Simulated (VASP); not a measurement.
# 1T-CaI2 monolayer and its bilayer, part 3 of 5

Aim: relax 1T-CaI2 monolayer, place its levels against the vacuum, then find how two sheets stack and bind.

VASP 6.6.1, plane waves and PAW; the level of theory is named at each step.

So far. Step 6 (The slab in a field, field 0.1): Energy at zero smearing: -10.53001 eV.

## Step 7: With spin-orbit coupling

This step: PBE with D3(BJ), spin-orbit coupling; plane waves and PAW (Ca_pv, I) (VASP 6.6.1).

For heavy elements spin-orbit coupling shifts the highest filled levels.

INCAR reads:

```
SYSTEM = CaI2
PREC = Normal
ENCUT = 350
EDIFF = 1E-06
NELM = 120
ISMEAR = 0
SIGMA = 0.03
LREAL = .FALSE.
ALGO = Fast
GGA = PE
IVDW = 12
LNONCOLLINEAR = .TRUE.
MAGMOM = 0 0 0 0 0 0 0 0 0
NBANDS = 34
GGA_COMPAT = .FALSE.
LASPH = .TRUE.
LSORBIT = .TRUE.
LWAVE = .FALSE.
LCHARG = .FALSE.
KPAR = 4
IDIPOL = 3
LDIPOL = .TRUE.
DIPOL = 0.5 0.5 0.5
```

POSCAR reads:

```
CaI2
1.0
    4.4441583729      0.0000000000      0.0000000000
   -2.2220791864      3.8487540494      0.0000000000
    0.0000000000      0.0000000000     22.0000000000
Ca I
1 2
Direct
    0.0000000000      0.0000000000      0.5000000000
    0.3333333333      0.6666666667      0.4187555813
    0.6666666667      0.3333333333      0.5812444187
```

KPOINTS reads:

```
Automatic mesh
0
Gamma
9 9 1
0 0 0
```

KPOINTS_OPT reads:

```
Line mode
14
Line-mode
Reciprocal
  0.00000000   0.00000000   0.00000000 GAMMA
  0.50000000   0.00000000   0.00000000 M

  0.50000000   0.00000000   0.00000000 M
  0.33333333   0.33333333   0.00000000 K

  0.33333333   0.33333333   0.00000000 K
  0.00000000   0.00000000   0.00000000 GAMMA
```

The projector-augmented-wave data sets are Ca_pv and I (PBE family, release 64).

On the command line:

```
mpirun -np 4 vasp_ncl
```

Log:

```text
[... set-up lines as in an earlier step ...]
 entering main loop
       N       E                     dE             d eps       ncg     rms          rms(c)
DAV:   1     0.179361173302E+03    0.17936E+03   -0.60636E+03   960   0.769E+02
DAV:   2     0.228082381175E+02   -0.15655E+03   -0.15133E+03   974   0.218E+02
DAV:   3    -0.797149951337E+01   -0.30780E+02   -0.30150E+02  1082   0.105E+02
DAV:   4    -0.101218618336E+02   -0.21504E+01   -0.21462E+01  1182   0.320E+01
DAV:   5    -0.101831213510E+02   -0.61260E-01   -0.61245E-01  1340   0.589E+00    0.613E+00
RMM:   6    -0.101348486974E+02    0.48273E-01   -0.10187E-01  1216   0.215E+00    0.370E+00
RMM:   7    -0.101290543567E+02    0.57943E-02   -0.83834E-02  1296   0.159E+00    0.234E+00
RMM:   8    -0.101352819740E+02   -0.62276E-02   -0.94386E-02  1305   0.185E+00    0.330E-01
RMM:   9    -0.101351900969E+02    0.91877E-04   -0.73951E-03  1443   0.759E-01    0.217E-01
RMM:  10    -0.101352136813E+02   -0.23584E-04   -0.30361E-03  1430   0.361E-01    0.500E-02
RMM:  11    -0.101353539531E+02   -0.14027E-03   -0.84929E-04  1559   0.197E-01    0.456E-02
RMM:  12    -0.101355061540E+02   -0.15220E-03   -0.37507E-04  1478   0.107E-01    0.198E-02
RMM:  13    -0.101355970148E+02   -0.90861E-04   -0.12436E-04  1549   0.620E-02    0.112E-02
RMM:  14    -0.101356449148E+02   -0.47900E-04   -0.29109E-05  1460   0.310E-02    0.796E-03
RMM:  15    -0.101359241266E+02   -0.27921E-03   -0.36441E-05  1155   0.290E-02    0.135E-02
RMM:  16    -0.101359629572E+02   -0.38831E-04   -0.11538E-05  1379   0.183E-02    0.720E-03
RMM:  17    -0.101360041699E+02   -0.41213E-04   -0.34911E-06  1371   0.108E-02    0.478E-03
RMM:  18    -0.101360664929E+02   -0.62323E-04   -0.25914E-06  1081   0.914E-03    0.229E-03
RMM:  19    -0.101360757426E+02   -0.92496E-05   -0.10821E-06   961   0.620E-03    0.889E-04
RMM:  20    -0.101360889145E+02   -0.13172E-04   -0.65899E-07   845   0.613E-03    0.539E-04
RMM:  21    -0.101360938044E+02   -0.48900E-05   -0.62671E-07   898   0.607E-03    0.606E-04
RMM:  22    -0.101360945680E+02   -0.76359E-06   -0.50177E-07   885   0.699E-03
   1 F= -.10778127E+02 E0= -.10778127E+02  d E =-.259156E-23  mag=     0.0000     0.0000     0.0000
 Start KPOINTS_OPT (optional k-point list driver)
k-point batch [1-12\42]
       N       E                     dE             ncg
DAV:   1    -0.994267283853E+03   -0.29710E+04      980
DAV:   2    -0.278948910861E+04   -0.17952E+04      962
DAV:   3    -0.318299510298E+04   -0.39351E+03     1112
DAV:   4    -0.320967090600E+04   -0.26676E+02     1176
DAV:   5    -0.321067205327E+04   -0.10011E+01     1400
DAV:   6    -0.321068558970E+04   -0.13536E-01     1318
DAV:   7    -0.321068638988E+04   -0.80018E-03     1376
DAV:   8    -0.321068642071E+04   -0.30824E-04     1326
DAV:   9    -0.321068642261E+04   -0.19058E-05     1064
DAV:  10    -0.321068642276E+04   -0.14710E-06      774
[...]
k-point batch [37-42\42]
       N       E                     dE             ncg
DAV:   1     0.182569609459E+04   -0.76652E+03      500
DAV:   2     0.946470308102E+03   -0.87923E+03      476
DAV:   3     0.750005861619E+03   -0.19646E+03      560
DAV:   4     0.736053020917E+03   -0.13953E+02      582
DAV:   5     0.735473920350E+03   -0.57910E+00      704
DAV:   6     0.735467735047E+03   -0.61853E-02      672
DAV:   7     0.735467445593E+03   -0.28945E-03      656
DAV:   8     0.735467429313E+03   -0.16281E-04      696
DAV:   9     0.735467428457E+03   -0.85543E-06      536
```

Wall time 2.4 min (4 MPI ranks of AMD EPYC 7R43, shared host); peak memory 2 GiB.

From OUTCAR (step 7):

```text
   k-points           NKPTS =     12   k-points in BZ     NKDIM =     12   number of bands    NBANDS=     34

   NELECT =      22.0000    total number of electrons

 dipolmoment           0.000000      0.000000     -0.000000 electrons x Angstroem

 E-fermi :  -3.5157

 k-point     1 :       0.0000    0.0000    0.0000
  band No.  band energies     occupation
    ...
     18      -4.4161      1.00000
     19      -4.0042      1.00000
     20      -4.0042      1.00000
     21      -3.7188      1.00000
     22      -3.7188      1.00000
     23       0.4907      0.00000
     24       0.4912      0.00000
     25       0.5766      0.00000
     26       0.5766      0.00000
     27       0.5785      0.00000
    ...

 Edisp (eV)   -0.64203

  Total      -0.01881    -0.01881     0.02683    -0.00000     0.00000     0.00000
  in kB      -0.08007    -0.08007     0.11423    -0.00000     0.00000     0.00000
  external pressure =       -0.02 kB  Pullay stress =        0.00 kB

 POSITION                                       TOTAL-FORCE (eV/Angst)
 -----------------------------------------------------------------------------------
      0.00000      0.00000     11.00000        -0.000000      0.000000      0.000000
     -0.00000      2.56584      9.21262         0.000000     -0.000000     -0.011640
      2.22208      1.28292     12.78738        -0.000000      0.000000      0.011640
 -----------------------------------------------------------------------------------
    total drift:                               -0.000000      0.000000      0.000000

  FREE ENERGIE OF THE ION-ELECTRON SYSTEM (eV)
  ---------------------------------------------------
  free  energy   TOTEN  =       -10.7781272983 eV

  energy  without entropy=      -10.7781272983  energy(sigma->0) =      -10.77812730

 vacuum level on the upper side and lower side of the slab         2.561         2.561

 Spin-Orbit-Coupling matrix elements
 Ion:    1  E_soc:     -0.0054690
 Ion:    2  E_soc:     -0.2487584
 Ion:    3  E_soc:     -0.2487584

[... 7 parts as in an earlier step ...]

[... 8 further parts left out ...]
```

LASPH is switched on together with spin-orbit coupling, so the change from the scalar run holds both.

This step gave:

* electronic cycles: 22
* free energy (TOTEN): -10.78 eV
* Fermi energy: -3.516 eV
* least gap on mesh and path: 3.449 eV
* least direct gap on mesh and path: 4.145 eV
* dipole moment: 0, 0, 0 e·Å

On-site spin-orbit energy by atom:

```csv
atom,on-site spin-orbit energy (eV)
Ca1,-0.005
I2,-0.249
I3,-0.249
```

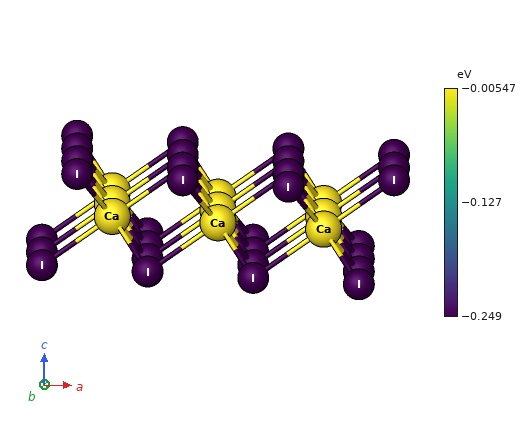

Atoms coloured by on-site spin-orbit energy. 2×2×1 cells are drawn. Some periodic images of atoms are drawn too.

The electronic bands at the labelled points (eV, zero at the valence-band top; v1 is the highest filled band, c1 the lowest empty one):

```csv
point,v4,v3,v2,v1,c1,c2,c3,c4
Γ,-0.29,-0.29,0.00,0.00,4.21,4.21,4.30,4.30
M,-0.81,-0.81,-0.79,-0.79,3.45,3.45,5.19,5.19
K,-1.06,-1.06,-0.95,-0.95,4.61,4.61,4.72,4.72
Γ,-0.29,-0.29,0.00,0.00,4.21,4.21,4.30,4.30
```

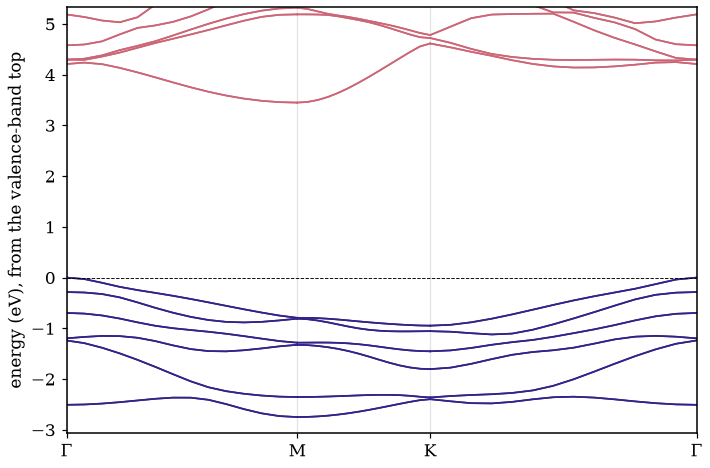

Electronic bands along the path; lines of filled and empty bands in two colours.

## Step 8: A rigid stacking

This step: PBE with D3(BJ); plane waves and PAW (Ca_pv, I) (VASP 6.6.1).

System of this step: bilayer of 1T-CaI2 monolayer. The cell holds 6 atoms: 2 Ca and 4 I. Cell: a = 4.444 Å, b = 4.444 Å, c = 27.250 Å, α = 90.0°, β = 90.0°, γ = 120.0°. upper sheet same orientation, shifted by (0.00, 0.00). Vacuum lies along c.

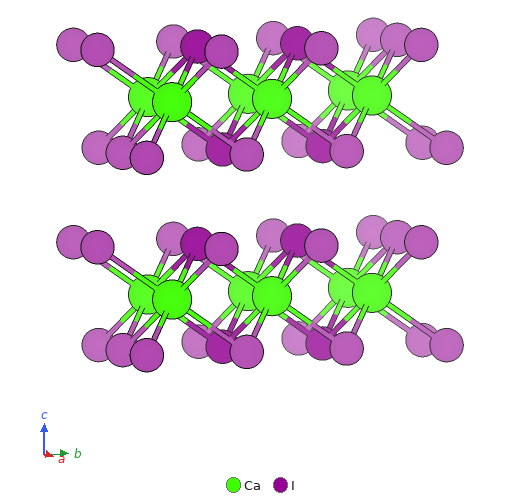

The cell of this step (calcium green, iodine purple). 1×2×1 cells are drawn. Some periodic images of atoms are drawn too.

Two rigid sheets are set at a typed distance in several high-symmetry stackings, to find where to start. The upper sheet is shifted or turned in the plane and never flipped over.

INCAR reads:

```
SYSTEM = CaI2
PREC = Normal
ENCUT = 350
EDIFF = 1E-05
NELM = 120
ISMEAR = 0
SIGMA = 0.03
LREAL = .FALSE.
ALGO = Fast
GGA = PE
IVDW = 12
NBANDS = 28
LORBIT = 11
LWAVE = .FALSE.
LCHARG = .FALSE.
KPAR = 4
IDIPOL = 3
LDIPOL = .TRUE.
DIPOL = 0.5 0.5 0.5
```

POSCAR reads:

```
CaI2
1.0
    4.4441583729      0.0000000000      0.0000000000
   -2.2220791864      3.8487540494      0.0000000000
    0.0000000000      0.0000000000     27.2495088456
Ca I
2 4
Direct
    0.0000000000      0.0000000000      0.3775252300
    0.0000000000      0.0000000000      0.6224747700
    0.3333333300      0.6666666700      0.3119322300
    0.6666666700      0.3333333300      0.4431182400
    0.3333333300      0.6666666700      0.5568817600
    0.6666666700      0.3333333300      0.6880677700
```

KPOINTS is that of step 7.

On the command line:

```
mpirun -np 4 vasp_std
```

Log:

```text
[banner, memory and clock lines left out]
running    4 mpi-ranks, on    1 nodes
 distrk:  each k-point on    1 cores,    4 groups
 distr:  one band on    1 cores,    1 groups

 POSCAR found type information on POSCAR CaI
 POSCAR found :  2 types and       6 ions
 LDA part: xc-table for (Slater+PW92), standard interpolation
 POSCAR, INCAR and KPOINTS ok, starting setup
 FFT: planning ... GRIDC
 FFT: planning ... GRID_SOFT
 FFT: planning ... GRID
 WAVECAR not read
 entering main loop
       N       E                     dE             d eps       ncg     rms          rms(c)
DAV:   1     0.411805116145E+03    0.41181E+03   -0.12810E+04   792   0.108E+03
DAV:   2     0.608196182193E+02   -0.35099E+03   -0.34314E+03   780   0.326E+02
DAV:   3    -0.144520202093E+02   -0.75272E+02   -0.71081E+02   956   0.139E+02
DAV:   4    -0.195835026278E+02   -0.51315E+01   -0.51254E+01   920   0.409E+01
DAV:   5    -0.197565153046E+02   -0.17301E+00   -0.17297E+00  1168   0.837E+00    0.544E+00
RMM:   6    -0.196655238051E+02    0.90991E-01   -0.23199E-01   940   0.270E+00    0.327E+00
RMM:   7    -0.196813841368E+02   -0.15860E-01   -0.68758E-01   907   0.367E+00    0.623E-01
RMM:   8    -0.196862556703E+02   -0.48715E-02   -0.64653E-02  1163   0.170E+00    0.774E-01
RMM:   9    -0.196946756033E+02   -0.84199E-02   -0.26284E-02  1163   0.742E-01    0.117E+00
RMM:  10    -0.196874100638E+02    0.72655E-02   -0.15492E-01  1197   0.138E+00    0.520E-01
RMM:  11    -0.196861500223E+02    0.12600E-02   -0.40759E-03  1090   0.367E-01    0.442E-01
RMM:  12    -0.196855614085E+02    0.58861E-03   -0.11250E-03  1211   0.195E-01    0.400E-01
RMM:  13    -0.196859683259E+02   -0.40692E-03   -0.28467E-04  1030   0.854E-02    0.436E-01
RMM:  14    -0.196847841096E+02    0.11842E-02   -0.14398E-03  1065   0.133E-01    0.369E-01
RMM:  15    -0.196849296732E+02   -0.14556E-03   -0.95753E-05  1008   0.646E-02    0.446E-01
RMM:  16    -0.196838521027E+02    0.10776E-02   -0.16469E-02  1247   0.496E-01    0.365E-01
RMM:  17    -0.196852787484E+02   -0.14266E-02   -0.40418E-03  1196   0.246E-01    0.738E-01
RMM:  18    -0.196844533746E+02    0.82537E-03   -0.81989E-04  1166   0.135E-01    0.511E-01
RMM:  19    -0.196840262127E+02    0.42716E-03   -0.10652E-03  1184   0.139E-01    0.269E-01
RMM:  20    -0.196838803126E+02    0.14590E-03   -0.17859E-03  1198   0.165E-01    0.212E-02
RMM:  21    -0.196839365714E+02   -0.56259E-04   -0.14475E-04  1062   0.528E-02    0.670E-02
RMM:  22    -0.196839985979E+02   -0.62026E-04   -0.21347E-05   624   0.343E-02    0.739E-02
RMM:  23    -0.196840089908E+02   -0.10393E-04   -0.33275E-05   927   0.266E-02    0.568E-02
RMM:  24    -0.196840114417E+02   -0.24509E-05   -0.14855E-05   550   0.169E-02
   1 F= -.21239010E+02 E0= -.21239010E+02  d E =-.202982E-13
```

It took 35 s on 4 MPI ranks; peak memory 0.93 GiB.

Parts of OUTCAR (step 8):

```text
   k-points           NKPTS =     12   k-points in BZ     NKDIM =     12   number of bands    NBANDS=     28

   ENCUT  =  350.0 eV  25.72 Ry    5.07 a.u.   6.78  6.78 41.57*2*pi/ulx,y,z

   NELECT =      44.0000    total number of electrons

 E-fermi :  -2.2495

 k-point     1 :       0.0000    0.0000    0.0000
  band No.  band energies     occupation
    ...
     18      -2.5620      2.00000
     19      -2.5620      2.00000
     20      -2.4478      2.00000
     21      -2.4447      2.00000
     22      -2.4447      2.00000
     23       2.0467      0.00000
     24       2.1070      0.00000
     25       2.1239      0.00000
     26       2.1491      0.00000
     27       2.1646      0.00000
    ...

 Edisp (eV)   -1.55500

  Total      -0.06635    -0.06635     0.32394    -0.00000     0.00000     0.00000
  in kB      -0.22809    -0.22809     1.11353    -0.00000     0.00000     0.00000
  external pressure =        0.22 kB  Pullay stress =        0.00 kB

 POSITION                                       TOTAL-FORCE (eV/Angst)
 -----------------------------------------------------------------------------------
      0.00000      0.00000     10.28738        -0.000000     -0.000000      0.009963
      0.00000      0.00000     16.96213         0.000000      0.000000     -0.009963
     -0.00000      2.56584      8.50000         0.000000      0.000000      0.013030
      2.22208      1.28292     12.07475        -0.000000      0.000000     -0.154451
     -0.00000      2.56584     15.17475        -0.000000      0.000000      0.154451
      2.22208      1.28292     18.74951        -0.000000     -0.000000     -0.013030
 -----------------------------------------------------------------------------------
    total drift:                                0.000000      0.000000     -0.000000

  FREE ENERGIE OF THE ION-ELECTRON SYSTEM (eV)
  ---------------------------------------------------
  free  energy   TOTEN  =       -21.2390099975 eV

  energy  without entropy=      -21.2390099975  energy(sigma->0) =      -21.23901000

 vacuum level on the upper side and lower side of the slab         3.897         3.897

[... 3 parts as in an earlier step ...]

[... 13 further parts left out ...]
```

Numbers from this step:

```
electronic cycles              : 24
electrons                      : 44
free energy (TOTEN)            : -21.24 eV
Fermi energy                   : -2.249 eV
gap on the k-mesh              : 3.635 eV
least direct gap on the k-mesh : 4.147 eV
```

Force by atom:

```csv
atom,x (eV/Å),y (eV/Å),z (eV/Å),size
Ca1,0.000,0.000,0.010,0.010
Ca2,0.000,0.000,-0.010,0.010
I3,0.000,0.000,0.013,0.013
I4,0.000,0.000,-0.154,0.154
I5,0.000,0.000,0.154,0.154
I6,0.000,0.000,-0.013,0.013
```

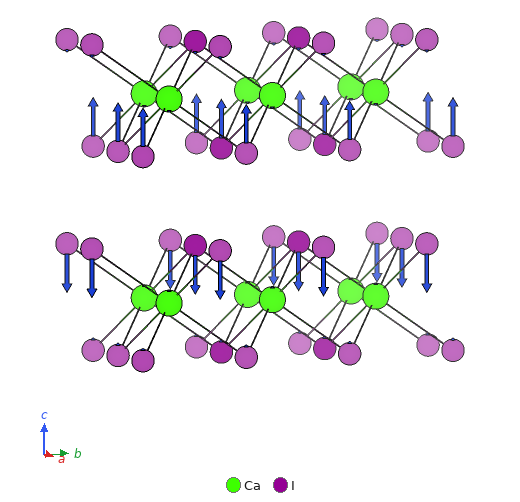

Force as arrows, the longest 0.154 eV/Å. 1×2×1 cells are drawn. Some periodic images of atoms are drawn too.

Energy at zero smearing: -21.23901 eV.

## Step 9: A rigid stacking

INCAR is that of step 8.

POSCAR reads:

```
CaI2
1.0
    4.4441583729      0.0000000000      0.0000000000
   -2.2220791864      3.8487540494      0.0000000000
    0.0000000000      0.0000000000     27.2495088456
Ca I
2 4
Direct
    0.0000000000      0.0000000000      0.3775252300
    0.3333333300      0.6666666700      0.6224747700
    0.3333333300      0.6666666700      0.3119322300
    0.6666666700      0.3333333300      0.4431182400
    0.6666666700      0.3333333300      0.5568817600
    0.0000000000      1.0000000000      0.6880677700
```

KPOINTS is that of step 8.

On the command line:

```
mpirun -np 4 vasp_std
```

Log:

```text
[... set-up lines as in an earlier step ...]
 entering main loop
       N       E                     dE             d eps       ncg     rms          rms(c)
DAV:   1     0.401089385561E+03    0.40109E+03   -0.12928E+04   828   0.108E+03
DAV:   2     0.638995374148E+02   -0.33719E+03   -0.33023E+03   724   0.317E+02
DAV:   3    -0.136834283452E+02   -0.77583E+02   -0.74998E+02   964   0.139E+02
DAV:   4    -0.189978979796E+02   -0.53145E+01   -0.53075E+01   920   0.408E+01
[...]
RMM:  12    -0.190701137701E+02   -0.40654E-03   -0.96150E-04  1010   0.143E-01    0.981E-02
RMM:  13    -0.190701690811E+02   -0.55311E-04   -0.18524E-04  1074   0.816E-02    0.906E-02
RMM:  14    -0.190701621313E+02    0.69498E-05   -0.55700E-05   798   0.408E-02
   1 F= -.20610706E+02 E0= -.20610706E+02  d E =-.612175E-12
```

Wall time 24 s (4 MPI ranks); peak memory 0.93 GiB; 92 s of CPU time.

Parts of OUTCAR (step 9):

```text
 Edisp (eV)   -1.54054

  Total      -0.41659    -0.41659     6.32650    -0.00000     0.00000     0.00000
  in kB      -1.43201    -1.43201    21.74731    -0.00000     0.00000     0.00000
  external pressure =        6.29 kB  Pullay stress =        0.00 kB

 POSITION                                       TOTAL-FORCE (eV/Angst)
 -----------------------------------------------------------------------------------
      0.00000      0.00000     10.28738         0.000000      0.000000     -0.124520
     -0.00000      2.56584     16.96213        -0.000000     -0.000000      0.124520
     -0.00000      2.56584      8.50000        -0.000000      0.000000      0.017937
      2.22208      1.28292     12.07475         0.000000      0.000000     -1.833261
      2.22208      1.28292     15.17475         0.000000     -0.000000      1.833261
      0.00000      0.00000     18.74951         0.000000     -0.000000     -0.017937
 -----------------------------------------------------------------------------------
    total drift:                               -0.000010      0.000006     -0.000561

  FREE ENERGIE OF THE ION-ELECTRON SYSTEM (eV)
  ---------------------------------------------------
  free  energy   TOTEN  =       -20.6107057835 eV

  energy  without entropy=      -20.6107057835  energy(sigma->0) =      -20.61070578

[... 2 parts as in an earlier step ...]

[... 1 further part left out ...]
[key lines of the parts left out:]
E-fermi :  -1.7407
```

Energy at zero smearing: -20.61071 eV.

## Step 10: A rigid stacking

INCAR is that of step 9.

POSCAR reads:

```
CaI2
1.0
    4.4441583729      0.0000000000      0.0000000000
   -2.2220791864      3.8487540494      0.0000000000
    0.0000000000      0.0000000000     27.2495088456
Ca I
2 4
Direct
    0.0000000000      0.0000000000      0.3775252300
    0.6666666700      0.3333333300      0.6224747700
    0.3333333300      0.6666666700      0.3119322300
    0.6666666700      0.3333333300      0.4431182400
    1.0000000000      0.0000000000      0.5568817600
    0.3333333300      0.6666666700      0.6880677700
```

KPOINTS is that of step 9.

On the command line:

```
mpirun -np 4 vasp_std
```

Log:

```text
[... set-up lines as in an earlier step ...]
 entering main loop
       N       E                     dE             d eps       ncg     rms          rms(c)
DAV:   1     0.413529588548E+03    0.41353E+03   -0.12792E+04   800   0.109E+03
DAV:   2     0.608700449342E+02   -0.35266E+03   -0.34610E+03   760   0.326E+02
DAV:   3    -0.145102873823E+02   -0.75380E+02   -0.72322E+02   952   0.139E+02
DAV:   4    -0.195870369842E+02   -0.50767E+01   -0.50717E+01   928   0.413E+01
[...]
RMM:  21    -0.196747900566E+02    0.20372E-04   -0.21197E-04  1057   0.471E-02    0.287E-02
RMM:  22    -0.196748045391E+02   -0.14483E-04   -0.47108E-05   868   0.292E-02    0.628E-03
RMM:  23    -0.196748130148E+02   -0.84756E-05   -0.19418E-05   604   0.230E-02
   1 F= -.21229189E+02 E0= -.21229189E+02  d E =-.282145E-15
```

Elapsed: 41 s, on 4 MPI ranks; peak memory 0.91 GiB; 2.7 min of CPU time.

OUTCAR, selected parts (step 10):

```text
 Edisp (eV)   -1.55438

  Total      -0.05647    -0.05647     0.34965    -0.00000     0.00000     0.00000
  in kB      -0.19411    -0.19411     1.20191    -0.00000     0.00000     0.00000
  external pressure =        0.27 kB  Pullay stress =        0.00 kB

 POSITION                                       TOTAL-FORCE (eV/Angst)
 -----------------------------------------------------------------------------------
      0.00000      0.00000     10.28738         0.000000     -0.000000      0.009487
      2.22208      1.28292     16.96213        -0.000000      0.000000     -0.009487
     -0.00000      2.56584      8.50000         0.000000      0.000000      0.012572
      2.22208      1.28292     12.07475        -0.000000      0.000000     -0.181438
      0.00000      0.00000     15.17475         0.000000     -0.000000      0.181438
     -0.00000      2.56584     18.74951        -0.000000     -0.000000     -0.012572
 -----------------------------------------------------------------------------------
    total drift:                                0.000010     -0.000005     -0.000404

  FREE ENERGIE OF THE ION-ELECTRON SYSTEM (eV)
  ---------------------------------------------------
  free  energy   TOTEN  =       -21.2291890447 eV

  energy  without entropy=      -21.2291890447  energy(sigma->0) =      -21.22918904

[... 2 parts as in an earlier step ...]

[... 1 further part left out ...]
[key lines of the parts left out:]
E-fermi :  -2.2300
```

Energy at zero smearing: -21.22919 eV.

(Continued in part 4 of 5.)

[Lines on the potential files, build, host, timing and source positions are cut from VASP's logs without a mark.]

[Logs are printed without paths, hosts, clocks, repeated set-up lines and the standing remarks that a program may print on its own settings, such as how far it seeks lower states.]

[Hosts, paths, dates, database ids (printed as entryN), source tags and the programs' standing remarks are cut or masked in the printed files.]

[Runs that stopped without an error message from VASP are left out.]

[In band tables of VASP the shares of atoms and orbitals are scaled to a sum of 1 inside the atoms' spheres.]
